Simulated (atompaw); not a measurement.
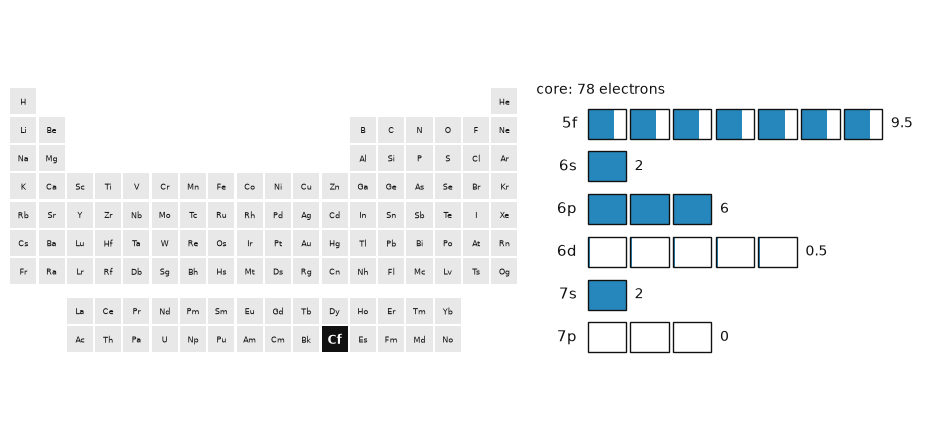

*Left, the place of californium in the periodic table; right, the valence shells of the reference configuration: a box for each of the 2l + 1 orbitals, shaded by the share of the shell that is filled, with the electron count at the right.*

## Pseudopotential generation, with input and output: Cf

- system: californium (Cf, Z = 98), core [Xe] 4f14 5d10, reference valence 5f9.5 6s2 6p6 6d0.5 7s2 7p0, valence charge 20.
- method: PAW (atompaw) potential, PBE, scalar-relativistic, made with atompaw 4.2.0.5

Results in brief:

- outcome: generated
- cutoffs needed: 110 Ry and 180 Ry (the cutoffs, on a coarse ladder, from which the occupation-weighted sum of valence levels, in a spherical-Bessel basis at the reference potential, stays within 10 and 1 mRy of its value at 400 Ry); ghost states and empty shells don't enter this sum
- ghost test: no ghost state below the valence levels in the s, p, d, f channels (spherical-Bessel basis up to 400 Ry, 20 bohr box)
- lowest eigenvalue of the overlap operator S in a Bessel basis (separate test): 0.067 (p channel)
- overlap eigenvalues printed by atompaw (projector basis): 0.0929, 0.276, 0.687, 0.889, 3.96, 5.46, 7.97, 11.1
- share of each valence orbital outside the PAW sphere: 6s 0 %, 7s 71 %, 6p 2 %, 7p 95 %, 6d 53 %, 5f 1 %
- range over which the phases arctan(r u′/u) at the test radius agree within 0.05 rad (a looser test near the poles than one of phase shifts): s: up to about 4.1 Ry; p: over the whole range computed; d: up to about 2.6 Ry; f: over the whole range computed
- valence energy, all-electron and PAW: −1274.3700 and −1274.3699 Ry
- hardware: 1 CPU thread, shared host
- wall time: 9.7 s

The input:
```
Cf 98
GGA-PBE scalarrelativistic loggrid 2001 logderivrange -6 5 276
7 7 6 5 0 0
7 1 0
6 2 0.5
5 3 9.5
0 0 0
c
c
c
c
c
v
v
c
c
c
c
v
v
c
c
c
v
c
v
3
3.00 2.70 2.95 1.85
n
n
y
4.65
n
y
0.95
n
custom rrkj gramschmidtortho gaussian
bessel
1.40
2.00
2.35
3.00
3.00
3.00
1.35
1.35
```

The lines that ask for output files, and the closing END, are left off the end of the input.

Launched with:
```bash
atompaw < Cf.input > Cf.log
```

Output:
```
 Completed calculations for Cf (AE)

 Exchange-correlation type: GGA, Perdew-Burke-Ernzerhof

 Radial integration grid is logarithmic
 r0 =   7.1089769E-05 h =   6.9667973E-03   n =      2001 rmax =   8.0000000E+01

 Scalar relativistic calculation

 AEatom converged in  34 iterations
   nz     =  98.00
   delta  =       6.007497789539E-15

 All Electron Orbital energies:
  n  l      occupancy      energy
  1  0      2.0000000E+00 -9.9839712E+03
  2  0      2.0000000E+00 -1.9134480E+03
  3  0      2.0000000E+00 -4.9281568E+02
  4  0      2.0000000E+00 -1.3019923E+02
  5  0      2.0000000E+00 -2.9786025E+01
  6  0      2.0000000E+00 -4.2837102E+00
  7  0      2.0000000E+00 -3.2248805E-01
  2  1      6.0000000E+00 -1.5485159E+03
  3  1      6.0000000E+00 -3.9311966E+02
  4  1      6.0000000E+00 -9.7762756E+01
  5  1      6.0000000E+00 -1.9472018E+01
  6  1      6.0000000E+00 -1.8891964E+00
  7  1      0.0000000E+00 -7.5344390E-02
  3  2      1.0000000E+01 -3.1566107E+02
  4  2      1.0000000E+01 -6.8270320E+01
  5  2      1.0000000E+01 -9.4870644E+00
  6  2      5.0000000E-01 -9.6908657E-02
  4  3      1.4000000E+01 -3.8066556E+01
  5  3      9.5000000E+00 -4.5793740E-01

 Total energy
   Total                    :   -65891.35956746390730

 ---
 Completed calculations for Cf (SC)

 Exchange-correlation type: GGA, Perdew-Burke-Ernzerhof

 Radial integration grid is logarithmic
 r0 =   7.1089769E-05 h =   6.9667973E-03   n =      2001 rmax =   8.0000000E+01

 Scalar relativistic calculation

 SCatom converged in   4 iterations
   nz     =  98.00
   delta  =       2.773410611237E-15

 Valence Electron Orbital energies:
  n  l      occupancy      energy
   6  0      2.0000000E+00 -4.2837102E+00
   7  0      2.0000000E+00 -3.2248805E-01
   6  1      6.0000000E+00 -1.8891964E+00
   7  1      0.0000000E+00 -7.5344391E-02
   6  2      5.0000000E-01 -9.6908657E-02
   5  3      9.5000000E+00 -4.5793740E-01

 Total energy
   Total                    :   -65891.35956740878464
   Valence                  :    -1274.36999835850474

 PAW parameters:
       lmax =            3
         rc =    3.0060963207262907
        irc =         1530
   rc_shape =    2.7078034431759090
    rc_vloc =    2.9645000681958584
    rc_core =    1.8587769572004165
   Vloc: truncated form - Vps(r)=A.sin(qr)/r for r<rc
   Projector type: RRKJ pseudization + Gram-Schmidt ortho.
   Gaussian compensation charge shape with gausstol =   1.0000E-04

 Number of basis functions     8
 No.   n  nodes  l      Energy         Cp coeff         Occ
  1    6    5    0   -0.4283710E+01  0.1000000E+01  0.2000000E+01
  2    7    6    0   -0.3224881E+00  0.5264996E+00  0.2000000E+01
  3    6    4    1   -0.1889196E+01  0.1000000E+01  0.6000000E+01
  4    7    5    1   -0.7534439E-01  0.3198897E+00  0.0000000E+00
  5    6    3    2   -0.9690866E-01  0.1000000E+01  0.5000000E+00
  6  999    4    2    0.4650000E+01  0.8672581E+00  0.0000000E+00
  7    5    1    3   -0.4579374E+00  0.1000000E+01  0.9500000E+01
  8  999    2    3    0.9500000E+00  0.1330357E+00  0.0000000E+00

 Eigenvalues of overlap operator (in the basis of projectors):
    1        9.28787725E-02
    2        2.76296319E-01
    3        6.86734418E-01
    4        8.88921252E-01
    5        3.95808645E+00
    6        5.46320419E+00
    7        7.96554102E+00
    8        1.10605799E+01

 Orbital leakage outside PAW augmentation regions
   orb  is_core?  %out_of_sphere
   1 0    T           0.00
   2 0    T           0.00
   3 0    T          -0.00
   4 0    T          -0.00
   5 0    T           0.00
   6 0    F           0.15
   7 0    F          70.76
   2 1    T           0.00
   3 1    T           0.00
   4 1    T           0.00
   5 1    T           0.00
   6 1    F           2.31
   7 1    F          95.14
   3 2    T          -0.00
   4 2    T          -0.00
   5 2    T           0.00
   6 2    F          52.53
   4 3    T           0.00
   5 3    F           1.30

 Summary of PAW energies
   Total valence energy     :  -1274.36986224286056
   Smooth energy            :    216.47312456480000
   One center               :  -1490.84298680766051
   Smooth kinetic           :    116.36954766003075
   Vloc energy              :     91.35623023310444
   Smooth exch-corr         :    -25.30422382032800
   One-center xc            :  -1034.96155444124247
```

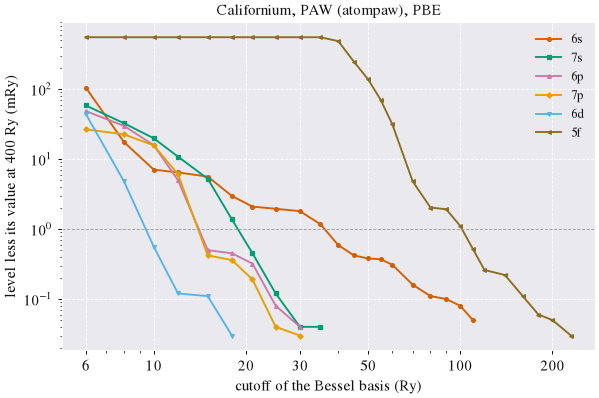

*The pseudo-atom Hamiltonian at the reference potential is diagonalised in spherical Bessel functions (20 bohr box) up to the cutoff. Curves: distance of each valence level from its value at 400 Ry.*

- Hardest occupied shell: 5f: its level needs 110 Ry to come within 1 mRy, against 40 Ry for 6s.
- Cutoffs for 10 and 1 mRy in the occupation-weighted sum of levels: 110 Ry and 180 Ry, on the ladder of cutoffs that was run.
- Cutoffs from which each level stays within 1 mRy: 6s: 40 Ry; 7s: 21 Ry; 6p: 15 Ry; 7p: 15 Ry; 6d: 10 Ry; 5f: 110 Ry.

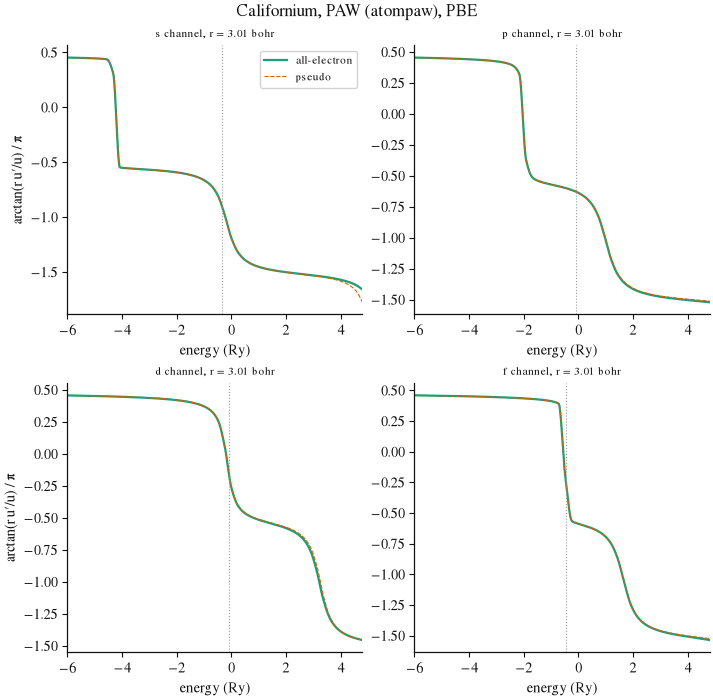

*Unwrapped phase arctan(r u′/u) in units of π against energy, all-electron (solid) and pseudo (dashed); the pseudo phase is matched to the all-electron one at the reference energy. Here u = r R(r). A near-vertical step is a level narrower than the spacing of the points behind the curves. The dotted line marks the reference energy of the channel.*

- Ghost states: the plot shows none: the two phases stay within 0.37 rad of each other in all channels drawn. The separate test gives: no ghost state below the valence levels in the s, p, d, f channels.
- First channel to depart above its reference energy: the d channel: its phase error passes 0.05 rad 2.7 Ry above its reference energy, against 4.4 Ry for s.
- Range over which the phases agree within 0.05 rad: s: up to about 4.1 Ry; p: over the whole range drawn; d: up to about 2.6 Ry; f: over the whole range drawn.

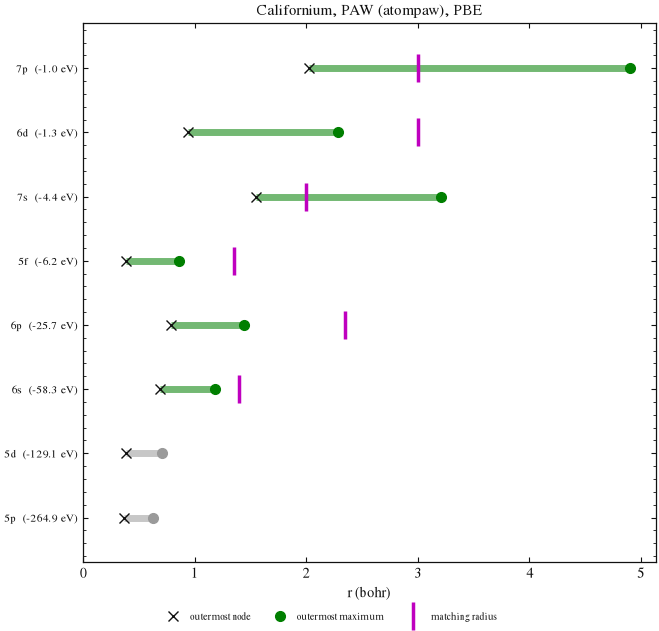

*Outer shells of the all-electron reference atom: each bar runs from the outermost node (or the nucleus) to the outermost maximum of u(r); the tick is the radius chosen for the pseudo-wave. Shells without a tick have no pseudo-wave of their own. Levels, nodes and maxima are from ld1.x, scalar-relativistic.*

- Radii against the shells: 6s: 1.40 bohr, outside the maximum; 6p: 2.35 bohr, outside the maximum; 5f: 1.35 bohr, outside the maximum; 7s: 2.00 bohr, between node and maximum; 6d: 3.00 bohr, outside the maximum; 7p: 3.00 bohr, between node and maximum.

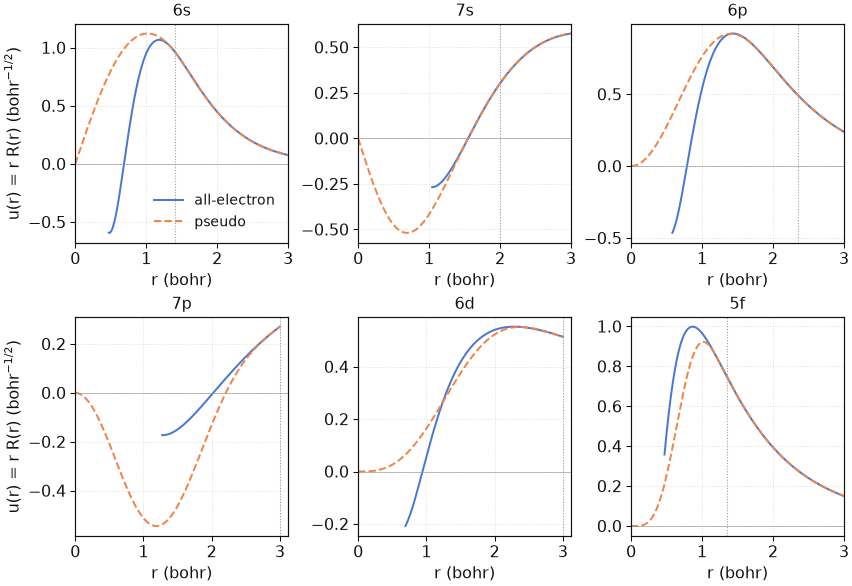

*Pseudo-waves (dashed) against the all-electron radial functions (solid). Dotted lines mark the matching radii. The innermost oscillations of some all-electron curves aren't drawn.*

Pseudo-waves: 6s has no node; 7s has a node at about 1.5 bohr; 6p has no node; 7p has a node at about 2.2 bohr; 6d has no node; 5f has no node. A node in 7s and 7p is allowed, since a lower shell of the same l is also in the valence.
